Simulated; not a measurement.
Molecular dynamics, with input and output: GeH5ClO (part 1 of 5)

GeH5ClO, computed with RKS BHLYP-D4/def2-SVP.

It belongs to a series of runs on one base structure; here: dynamics from the highest image of the converged band. Figures and captions count atoms from 1; the log counts them from 0 in places.

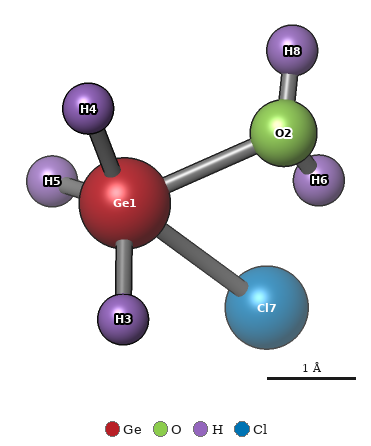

The structure as given in the input (ball-and-stick view, seen at a tilt; atoms are numbered from 1 in the order of the input). Sticks mark near contacts. Bond lengths as drawn: Cl–Ge 2.66 Å, Ge–H 1.51 to 1.55 Å, Ge–O 1.99 Å and H–O 0.96 to 1.01 Å.

Results in brief:

```csv
quantity,value
outcome,finished
mean temperature over the second half,99 K
trajectory,"200 steps, 100 fs"
ensemble,nve
temperature in the input,100.0 K
time step,0.5 fs
potential energy (last step),−71155.0695 eV
mean-field energy (last step),−71154.8880 eV
largest force (length of the vector) (last step),1.169 eV/Å
hardware,"2 threads of AMD EPYC (Zen 4), 16 GiB of memory available, shared host"
wall time,4 min (CPU time 7.6 min)
peak memory,0.21 GiB
```

Remarks:

So short a trajectory is not equilibrated.

The input:
```yaml
crystal:
  periodic: [false, false, false]
  atoms:
    - { symbol: Ge, position_ang: [-0.473356, -0.698314, 0.138675] }
    - { symbol: O, position_ang: [1.035906, 0.596309, 0.275937] }
    - { symbol: H, position_ang: [-0.176989, -1.775343, -0.882909] }
    - { symbol: H, position_ang: [-0.039075, -1.240671, 1.525367] }
    - { symbol: H, position_ang: [-1.869264, -0.135023, 0.3321] }
    - { symbol: H, position_ang: [0.816266, 1.15288, -0.541209] }
    - { symbol: Cl, position_ang: [-0.436774, 0.985844, -1.924859] }
    - { symbol: H, position_ang: [1.143287, 1.114318, 1.076998] }
basis:
  gaussian: { orbitals: def2-SVP }
hamiltonian:
  xc: { name: BHLYP }
  dispersion: d4
md:
  timestep: 0.5
  n_steps: 200
  ensemble: nve
  temperature: 100.0
  initial_velocities: maxwell_boltzmann
  seed: 4768
```

Command:
```bash
dft run input.yaml --threads 2 --pin off --max-ram 3072MiB --backend cpu --events-out ev --progress --plain --runs-dir out
```

The program's output:
```
Engine: dft, x86_64-unknown-linux-gnu
Functional definition: BHLYP
  parameter a = 0.5
  exchange = (1 - a)*b88_x + a*exact_x
  correlation = lyp_c
927 factors; integrals over basis functions are off by at most 2.8e-4 eV
mean field evaluation 1: about -71152.6021 eV, gradient 3.5e1 eV
mean field evaluation 2: about -71152.7016 eV, gradient 3.6e1 eV
mean field evaluation 4: about -71154.7847 eV, gradient 1.0e0 eV
mean field evaluation 8: about -71154.8110 eV, gradient 2.0e-2 eV
mean field -71154.81095782 eV, -2614.8910722367 hartree, gradient 3.8e-5 eV, S^2 0.000000; 0 other end points of the search recorded, 0 dependent functions left out
the calculation of the forces begins
reference -71154.81111333 eV, -2614.8910779515 hartree; 31, 31 occupied and 58, 58 virtual orbitals, 927 factors
md step     0: t =     0.00 fs  T =   100.0 K  F+E_penalty+E_count = -71154.99276433 eV  E_kin = 0.077556 eV  conserved = -71154.91520833 eV  (25 SCF iters)
these checks for a lower state are left out or cut short: starts, cluster_reference, orbital_swaps, neighbouring_geometries, increment
927 factors; integrals over basis functions are off by at most 2.8e-4 eV
mean field evaluation 16: about -71154.7850 eV, gradient 5.5e-1 eV
mean field -71154.80941562 eV, -2614.8910155618 hartree, gradient 2.2e-5 eV, S^2 0.000000; 0 other end points of the search recorded, 0 dependent functions left out
the calculation of the forces begins
reference -71154.80957108 eV, -2614.8910212751 hartree; 31, 31 occupied and 58, 58 virtual orbitals, 927 factors
md step     1: t =     0.50 fs  T =    98.0 K  F+E_penalty+E_count = -71154.99123763 eV  E_kin = 0.076040 eV  conserved = -71154.91519781 eV  (24 SCF iters)
[... from here on the SCF iterations and repeated set-up lines of each step are left out, up to the last step ...]
md step     2: t =     1.00 fs  T =    92.5 K  F+E_penalty+E_count = -71154.98687948 eV  E_kin = 0.071725 eV  conserved = -71154.91515403 eV  (24 SCF iters)
md step     3: t =     1.50 fs  T =    84.2 K  F+E_penalty+E_count = -71154.98040500 eV  E_kin = 0.065320 eV  conserved = -71154.91508483 eV  (24 SCF iters)
md step     4: t =     2.00 fs  T =    74.7 K  F+E_penalty+E_count = -71154.97292201 eV  E_kin = 0.057917 eV  conserved = -71154.91500489 eV  (24 SCF iters)
md step     5: t =     2.50 fs  T =    65.5 K  F+E_penalty+E_count = -71154.96570022 eV  E_kin = 0.050768 eV  conserved = -71154.91493175 eV  (24 SCF iters)
md step     6: t =     3.00 fs  T =    58.0 K  F+E_penalty+E_count = -71154.95989522 eV  E_kin = 0.045014 eV  conserved = -71154.91488152 eV  (24 SCF iters)
md step     7: t =     3.50 fs  T =    53.4 K  F+E_penalty+E_count = -71154.95629950 eV  E_kin = 0.041435 eV  conserved = -71154.91486421 eV  (23 SCF iters)
md step     8: t =     4.00 fs  T =    52.0 K  F+E_penalty+E_count = -71154.95518776 eV  E_kin = 0.040306 eV  conserved = -71154.91488145 eV  (23 SCF iters)
md step     9: t =     4.50 fs  T =    53.3 K  F+E_penalty+E_count = -71154.95629192 eV  E_kin = 0.041365 eV  conserved = -71154.91492665 eV  (23 SCF iters)
md step    10: t =     5.00 fs  T =    56.6 K  F+E_penalty+E_count = -71154.95890165 eV  E_kin = 0.043914 eV  conserved = -71154.91498768 eV  (23 SCF iters)
md step    11: t =     5.50 fs  T =    60.6 K  F+E_penalty+E_count = -71154.96205138 eV  E_kin = 0.047001 eV  conserved = -71154.91505057 eV  (23 SCF iters)
md step    12: t =     6.00 fs  T =    64.0 K  F+E_penalty+E_count = -71154.96473721 eV  E_kin = 0.049634 eV  conserved = -71154.91510290 eV  (24 SCF iters)
md step    13: t =     6.50 fs  T =    65.7 K  F+E_penalty+E_count = -71154.96611170 eV  E_kin = 0.050976 eV  conserved = -71154.91513601 eV  (24 SCF iters)
md step    14: t =     7.00 fs  T =    65.1 K  F+E_penalty+E_count = -71154.96562264 eV  E_kin = 0.050477 eV  conserved = -71154.91514547 eV  (24 SCF iters)
md step    15: t =     7.50 fs  T =    61.8 K  F+E_penalty+E_count = -71154.96308621 eV  E_kin = 0.047955 eV  conserved = -71154.91513156 eV  (24 SCF iters)
md step    16: t =     8.00 fs  T =    56.2 K  F+E_penalty+E_count = -71154.95869514 eV  E_kin = 0.043598 eV  conserved = -71154.91509686 eV  (24 SCF iters)
md step    17: t =     8.50 fs  T =    48.9 K  F+E_penalty+E_count = -71154.95297716 eV  E_kin = 0.037930 eV  conserved = -71154.91504679 eV  (24 SCF iters)
md step    18: t =     9.00 fs  T =    40.9 K  F+E_penalty+E_count = -71154.94670776 eV  E_kin = 0.031718 eV  conserved = -71154.91498936 eV  (24 SCF iters)
md step    19: t =     9.50 fs  T =    33.3 K  F+E_penalty+E_count = -71154.94078450 eV  E_kin = 0.025850 eV  conserved = -71154.91493425 eV  (23 SCF iters)
md step    20: t =    10.00 fs  T =    27.3 K  F+E_penalty+E_count = -71154.93607544 eV  E_kin = 0.021185 eV  conserved = -71154.91489071 eV  (23 SCF iters)
md step    21: t =    10.50 fs  T =    23.7 K  F+E_penalty+E_count = -71154.93326700 eV  E_kin = 0.018400 eV  conserved = -71154.91486661 eV  (26 SCF iters)
md step    22: t =    11.00 fs  T =    23.0 K  F+E_penalty+E_count = -71154.93273997 eV  E_kin = 0.017874 eV  conserved = -71154.91486594 eV  (24 SCF iters)
md step    23: t =    11.50 fs  T =    25.3 K  F+E_penalty+E_count = -71154.93450586 eV  E_kin = 0.019618 eV  conserved = -71154.91488807 eV  (24 SCF iters)
md step    24: t =    12.00 fs  T =    30.0 K  F+E_penalty+E_count = -71154.93821588 eV  E_kin = 0.023287 eV  conserved = -71154.91492840 eV  (23 SCF iters)
md step    25: t =    12.50 fs  T =    36.4 K  F+E_penalty+E_count = -71154.94323347 eV  E_kin = 0.028254 eV  conserved = -71154.91497982 eV  (23 SCF iters)
md step    26: t =    13.00 fs  T =    43.5 K  F+E_penalty+E_count = -71154.94874593 eV  E_kin = 0.033711 eV  conserved = -71154.91503508 eV  (24 SCF iters)
md step    27: t =    13.50 fs  T =    50.0 K  F+E_penalty+E_count = -71154.95388589 eV  E_kin = 0.038799 eV  conserved = -71154.91508677 eV  (24 SCF iters)
md step    28: t =    14.00 fs  T =    55.1 K  F+E_penalty+E_count = -71154.95784929 eV  E_kin = 0.042721 eV  conserved = -71154.91512818 eV  (24 SCF iters)
md step    29: t =    14.50 fs  T =    57.8 K  F+E_penalty+E_count = -71154.96000275 eV  E_kin = 0.044850 eV  conserved = -71154.91515301 eV  (24 SCF iters)
md step    30: t =    15.00 fs  T =    57.8 K  F+E_penalty+E_count = -71154.95998202 eV  E_kin = 0.044826 eV  conserved = -71154.91515606 eV  (24 SCF iters)
md step    31: t =    15.50 fs  T =    55.0 K  F+E_penalty+E_count = -71154.95777353 eV  E_kin = 0.042640 eV  conserved = -71154.91513358 eV  (24 SCF iters)
md step    32: t =    16.00 fs  T =    49.9 K  F+E_penalty+E_count = -71154.95376323 eV  E_kin = 0.038677 eV  conserved = -71154.91508655 eV  (24 SCF iters)
md step    33: t =    16.50 fs  T =    43.5 K  F+E_penalty+E_count = -71154.94871950 eV  E_kin = 0.033698 eV  conserved = -71154.91502123 eV  (25 SCF iters)
md step    34: t =    17.00 fs  T =    37.1 K  F+E_penalty+E_count = -71154.94368867 eV  E_kin = 0.028739 eV  conserved = -71154.91495017 eV  (25 SCF iters)
md step    35: t =    17.50 fs  T =    32.1 K  F+E_penalty+E_count = -71154.93979716 eV  E_kin = 0.024907 eV  conserved = -71154.91488993 eV  (25 SCF iters)
md step    36: t =    18.00 fs  T =    29.8 K  F+E_penalty+E_count = -71154.93799322 eV  E_kin = 0.023136 eV  conserved = -71154.91485678 eV  (25 SCF iters)
md step    37: t =    18.50 fs  T =    30.9 K  F+E_penalty+E_count = -71154.93879605 eV  E_kin = 0.023935 eV  conserved = -71154.91486117 eV  (25 SCF iters)
md step    38: t =    19.00 fs  T =    35.1 K  F+E_penalty+E_count = -71154.94213495 eV  E_kin = 0.027231 eV  conserved = -71154.91490360 eV  (25 SCF iters)
md step    39: t =    19.50 fs  T =    41.7 K  F+E_penalty+E_count = -71154.94734181 eV  E_kin = 0.032368 eV  conserved = -71154.91497380 eV  (25 SCF iters)
md step    40: t =    20.00 fs  T =    49.3 K  F+E_penalty+E_count = -71154.95330951 eV  E_kin = 0.038256 eV  conserved = -71154.91505387 eV  (25 SCF iters)
md step    41: t =    20.50 fs  T =    56.3 K  F+E_penalty+E_count = -71154.95876836 eV  E_kin = 0.043644 eV  conserved = -71154.91512423 eV  (24 SCF iters)
md step    42: t =    21.00 fs  T =    61.1 K  F+E_penalty+E_count = -71154.96259179 eV  E_kin = 0.047422 eV  conserved = -71154.91516941 eV  (24 SCF iters)
md step    43: t =    21.50 fs  T =    63.0 K  F+E_penalty+E_count = -71154.96403986 eV  E_kin = 0.048858 eV  conserved = -71154.91518207 eV  (26 SCF iters)
md step    44: t =    22.00 fs  T =    61.5 K  F+E_penalty+E_count = -71154.96288029 eV  E_kin = 0.047717 eV  conserved = -71154.91516337 eV  (24 SCF iters)
md step    45: t =    22.50 fs  T =    57.1 K  F+E_penalty+E_count = -71154.95937598 eV  E_kin = 0.044255 eV  conserved = -71154.91512103 eV  (24 SCF iters)
md step    46: t =    23.00 fs  T =    50.4 K  F+E_penalty+E_count = -71154.95416871 eV  E_kin = 0.039103 eV  conserved = -71154.91506588 eV  (24 SCF iters)
md step    47: t =    23.50 fs  T =    42.7 K  F+E_penalty+E_count = -71154.94811108 eV  E_kin = 0.033103 eV  conserved = -71154.91500856 eV  (24 SCF iters)
md step    48: t =    24.00 fs  T =    35.0 K  F+E_penalty+E_count = -71154.94209821 eV  E_kin = 0.027141 eV  conserved = -71154.91495763 eV  (25 SCF iters)
md step    49: t =    24.50 fs  T =    28.4 K  F+E_penalty+E_count = -71154.93693390 eV  E_kin = 0.022016 eV  conserved = -71154.91491823 eV  (25 SCF iters)
md step    50: t =    25.00 fs  T =    23.7 K  F+E_penalty+E_count = -71154.93324576 eV  E_kin = 0.018353 eV  conserved = -71154.91489275 eV  (24 SCF iters)
md step    51: t =    25.50 fs  T =    21.4 K  F+E_penalty+E_count = -71154.93144174 eV  E_kin = 0.016560 eV  conserved = -71154.91488215 eV  (23 SCF iters)
md step    52: t =    26.00 fs  T =    21.7 K  F+E_penalty+E_count = -71154.93169044 eV  E_kin = 0.016803 eV  conserved = -71154.91488725 eV  (23 SCF iters)
md step    53: t =    26.50 fs  T =    24.5 K  F+E_penalty+E_count = -71154.93390854 eV  E_kin = 0.019000 eV  conserved = -71154.91490862 eV  (23 SCF iters)
md step    54: t =    27.00 fs  T =    29.4 K  F+E_penalty+E_count = -71154.93775347 eV  E_kin = 0.022808 eV  conserved = -71154.91494558 eV  (24 SCF iters)
md step    55: t =    27.50 fs  T =    35.6 K  F+E_penalty+E_count = -71154.94263581 eV  E_kin = 0.027640 eV  conserved = -71154.91499546 eV  (24 SCF iters)
md step    56: t =    28.00 fs  T =    42.2 K  F+E_penalty+E_count = -71154.94777120 eV  E_kin = 0.032720 eV  conserved = -71154.91505111 eV  (24 SCF iters)
md step    57: t =    28.50 fs  T =    48.0 K  F+E_penalty+E_count = -71154.95229133 eV  E_kin = 0.037189 eV  conserved = -71154.91510256 eV  (24 SCF iters)
md step    58: t =    29.00 fs  T =    51.9 K  F+E_penalty+E_count = -71154.95540286 eV  E_kin = 0.040264 eV  conserved = -71154.91513844 eV  (24 SCF iters)
md step    59: t =    29.50 fs  T =    53.4 K  F+E_penalty+E_count = -71154.95656436 eV  E_kin = 0.041415 eV  conserved = -71154.91514932 eV  (24 SCF iters)
md step    60: t =    30.00 fs  T =    52.2 K  F+E_penalty+E_count = -71154.95563178 eV  E_kin = 0.040501 eV  conserved = -71154.91513077 eV  (24 SCF iters)
md step    61: t =    30.50 fs  T =    48.8 K  F+E_penalty+E_count = -71154.95292528 eV  E_kin = 0.037840 eV  conserved = -71154.91508498 eV  (24 SCF iters)
md step    62: t =    31.00 fs  T =    44.1 K  F+E_penalty+E_count = -71154.94918846 eV  E_kin = 0.034167 eV  conserved = -71154.91502141 eV  (25 SCF iters)
md step    63: t =    31.50 fs  T =    39.3 K  F+E_penalty+E_count = -71154.94543641 eV  E_kin = 0.030482 eV  conserved = -71154.91495474 eV  (25 SCF iters)
md step    64: t =    32.00 fs  T =    35.9 K  F+E_penalty+E_count = -71154.94272383 eV  E_kin = 0.027822 eV  conserved = -71154.91490139 eV  (25 SCF iters)
md step    65: t =    32.50 fs  T =    34.8 K  F+E_penalty+E_count = -71154.94189038 eV  E_kin = 0.027016 eV  conserved = -71154.91487473 eV  (26 SCF iters)
md step    66: t =    33.00 fs  T =    36.7 K  F+E_penalty+E_count = -71154.94335480 eV  E_kin = 0.028474 eV  conserved = -71154.91488106 eV  (25 SCF iters)
md step    67: t =    33.50 fs  T =    41.4 K  F+E_penalty+E_count = -71154.94701854 eV  E_kin = 0.032101 eV  conserved = -71154.91491789 eV  (24 SCF iters)
md step    68: t =    34.00 fs  T =    48.1 K  F+E_penalty+E_count = -71154.95230442 eV  E_kin = 0.037329 eV  conserved = -71154.91497523 eV  (24 SCF iters)
md step    69: t =    34.50 fs  T =    55.8 K  F+E_penalty+E_count = -71154.95830987 eV  E_kin = 0.043271 eV  conserved = -71154.91503930 eV  (24 SCF iters)
md step    70: t =    35.00 fs  T =    63.1 K  F+E_penalty+E_count = -71154.96401876 eV  E_kin = 0.048922 eV  conserved = -71154.91509689 eV  (24 SCF iters)
md step    71: t =    35.50 fs  T =    68.8 K  F+E_penalty+E_count = -71154.96850739 eV  E_kin = 0.053369 eV  conserved = -71154.91513815 eV  (24 SCF iters)
md step    72: t =    36.00 fs  T =    72.1 K  F+E_penalty+E_count = -71154.97110033 eV  E_kin = 0.055943 eV  conserved = -71154.91515768 eV  (24 SCF iters)
md step    73: t =    36.50 fs  T =    72.6 K  F+E_penalty+E_count = -71154.97146068 eV  E_kin = 0.056307 eV  conserved = -71154.91515384 eV  (24 SCF iters)
md step    74: t =    37.00 fs  T =    70.3 K  F+E_penalty+E_count = -71154.96962085 eV  E_kin = 0.054493 eV  conserved = -71154.91512806 eV  (25 SCF iters)
md step    75: t =    37.50 fs  T =    65.6 K  F+E_penalty+E_count = -71154.96596391 eV  E_kin = 0.050879 eV  conserved = -71154.91508451 eV  (25 SCF iters)
md step    76: t =    38.00 fs  T =    59.5 K  F+E_penalty+E_count = -71154.96116000 eV  E_kin = 0.046130 eV  conserved = -71154.91502982 eV  (25 SCF iters)
md step    77: t =    38.50 fs  T =    53.0 K  F+E_penalty+E_count = -71154.95606099 eV  E_kin = 0.041088 eV  conserved = -71154.91497281 eV  (25 SCF iters)
md step    78: t =    39.00 fs  T =    47.2 K  F+E_penalty+E_count = -71154.95156168 eV  E_kin = 0.036639 eV  conserved = -71154.91492290 eV  (25 SCF iters)
md step    79: t =    39.50 fs  T =    43.3 K  F+E_penalty+E_count = -71154.94844909 eV  E_kin = 0.033561 eV  conserved = -71154.91488845 eV  (25 SCF iters)
md step    80: t =    40.00 fs  T =    41.8 K  F+E_penalty+E_count = -71154.94726812 eV  E_kin = 0.032393 eV  conserved = -71154.91487520 eV  (24 SCF iters)
md step    81: t =    40.50 fs  T =    43.0 K  F+E_penalty+E_count = -71154.94823140 eV  E_kin = 0.033347 eV  conserved = -71154.91488443 eV  (24 SCF iters)
md step    82: t =    41.00 fs  T =    46.8 K  F+E_penalty+E_count = -71154.95119359 eV  E_kin = 0.036280 eV  conserved = -71154.91491381 eV  (24 SCF iters)
md step    83: t =    41.50 fs  T =    52.5 K  F+E_penalty+E_count = -71154.95568984 eV  E_kin = 0.040732 eV  conserved = -71154.91495768 eV  (24 SCF iters)
md step    84: t =    42.00 fs  T =    59.3 K  F+E_penalty+E_count = -71154.96102669 eV  E_kin = 0.046018 eV  conserved = -71154.91500851 eV  (25 SCF iters)
md step    85: t =    42.50 fs  T =    66.2 K  F+E_penalty+E_count = -71154.96640130 eV  E_kin = 0.051342 eV  conserved = -71154.91505919 eV  (25 SCF iters)
md step    86: t =    43.00 fs  T =    72.1 K  F+E_penalty+E_count = -71154.97102036 eV  E_kin = 0.055917 eV  conserved = -71154.91510298 eV  (25 SCF iters)
md step    87: t =    43.50 fs  T =    76.2 K  F+E_penalty+E_count = -71154.97420530 eV  E_kin = 0.059070 eV  conserved = -71154.91513487 eV  (26 SCF iters)
md step    88: t =    44.00 fs  T =    77.8 K  F+E_penalty+E_count = -71154.97547550 eV  E_kin = 0.060325 eV  conserved = -71154.91515030 eV  (24 SCF iters)
md step    89: t =    44.50 fs  T =    76.7 K  F+E_penalty+E_count = -71154.97461874 eV  E_kin = 0.059473 eV  conserved = -71154.91514540 eV  (24 SCF iters)
md step    90: t =    45.00 fs  T =    73.0 K  F+E_penalty+E_count = -71154.97174903 eV  E_kin = 0.056631 eV  conserved = -71154.91511788 eV  (24 SCF iters)
md step    91: t =    45.50 fs  T =    67.4 K  F+E_penalty+E_count = -71154.96733770 eV  E_kin = 0.052269 eV  conserved = -71154.91506864 eV  (25 SCF iters)
md step    92: t =    46.00 fs  T =    60.8 K  F+E_penalty+E_count = -71154.96218935 eV  E_kin = 0.047185 eV  conserved = -71154.91500458 eV  (25 SCF iters)
md step    93: t =    46.50 fs  T =    54.7 K  F+E_penalty+E_count = -71154.95733032 eV  E_kin = 0.042392 eV  conserved = -71154.91493822 eV  (24 SCF iters)
md step    94: t =    47.00 fs  T =    50.2 K  F+E_penalty+E_count = -71154.95381013 eV  E_kin = 0.038924 eV  conserved = -71154.91488590 eV  (24 SCF iters)
md step    95: t =    47.50 fs  T =    48.5 K  F+E_penalty+E_count = -71154.95245251 eV  E_kin = 0.037591 eV  conserved = -71154.91486191 eV  (24 SCF iters)
md step    96: t =    48.00 fs  T =    50.0 K  F+E_penalty+E_count = -71154.95363393 eV  E_kin = 0.038760 eV  conserved = -71154.91487392 eV  (23 SCF iters)
md step    97: t =    48.50 fs  T =    54.5 K  F+E_penalty+E_count = -71154.95716593 eV  E_kin = 0.042246 eV  conserved = -71154.91491957 eV  (24 SCF iters)
md step    98: t =    49.00 fs  T =    61.0 K  F+E_penalty+E_count = -71154.96233015 eV  E_kin = 0.047343 eV  conserved = -71154.91498717 eV  (24 SCF iters)
md step    99: t =    49.50 fs  T =    68.3 K  F+E_penalty+E_count = -71154.96805865 eV  E_kin = 0.052999 eV  conserved = -71154.91505940 eV  (24 SCF iters)
md step   100: t =    50.00 fs  T =    74.9 K  F+E_penalty+E_count = -71154.97320269 eV  E_kin = 0.058084 eV  conserved = -71154.91511874 eV  (24 SCF iters)
md step   101: t =    50.50 fs  T =    79.5 K  F+E_penalty+E_count = -71154.97680649 eV  E_kin = 0.061654 eV  conserved = -71154.91515260 eV  (24 SCF iters)
md step   102: t =    51.00 fs  T =    81.4 K  F+E_penalty+E_count = -71154.97830733 eV  E_kin = 0.063151 eV  conserved = -71154.91515597 eV  (24 SCF iters)
md step   103: t =    51.50 fs  T =    80.6 K  F+E_penalty+E_count = -71154.97761659 eV  E_kin = 0.062484 eV  conserved = -71154.91513234 eV  (24 SCF iters)
md step   104: t =    52.00 fs  T =    77.3 K  F+E_penalty+E_count = -71154.97507462 eV  E_kin = 0.059984 eV  conserved = -71154.91509032 eV  (24 SCF iters)
md step   105: t =    52.50 fs  T =    72.6 K  F+E_penalty+E_count = -71154.97131737 eV  E_kin = 0.056276 eV  conserved = -71154.91504097 eV  (25 SCF iters)
md step   106: t =    53.00 fs  T =    67.2 K  F+E_penalty+E_count = -71154.96710668 eV  E_kin = 0.052113 eV  conserved = -71154.91499377 eV  (24 SCF iters)
md step   107: t =    53.50 fs  T =    62.2 K  F+E_penalty+E_count = -71154.96318022 eV  E_kin = 0.048225 eV  conserved = -71154.91495528 eV  (25 SCF iters)
md step   108: t =    54.00 fs  T =    58.3 K  F+E_penalty+E_count = -71154.96014881 eV  E_kin = 0.045221 eV  conserved = -71154.91492812 eV  (24 SCF iters)
md step   109: t =    54.50 fs  T =    56.1 K  F+E_penalty+E_count = -71154.95844602 eV  E_kin = 0.043533 eV  conserved = -71154.91491342 eV  (26 SCF iters)
md step   110: t =    55.00 fs  T =    56.0 K  F+E_penalty+E_count = -71154.95830740 eV  E_kin = 0.043396 eV  conserved = -71154.91491185 eV  (24 SCF iters)
md step   111: t =    55.50 fs  T =    57.8 K  F+E_penalty+E_count = -71154.95975922 eV  E_kin = 0.044835 eV  conserved = -71154.91492394 eV  (24 SCF iters)
```
